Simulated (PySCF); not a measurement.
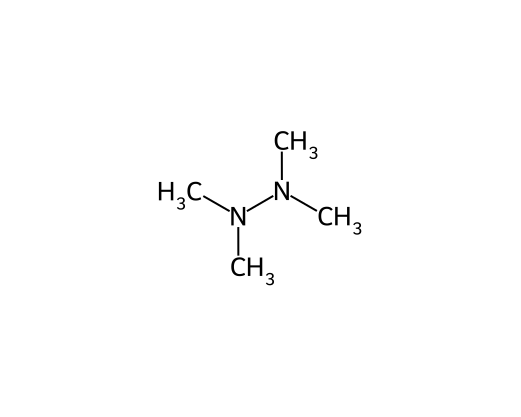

Figure drawn from computed geometries.

Q: Transcribe the drawing into SMILES.

A: CN(C)N(C)C

Q: Give the formula, hydrogens included.

A: C4H12N2.

Q: An optimisation with GFN2-xTB gave a structure of which point group?

A: C2. Other conformers may differ.

The TDDFT B3LYP/def2-SVPD run behind this (18 atoms in its input) took 82 s of wall time on one thread (processor not recorded).
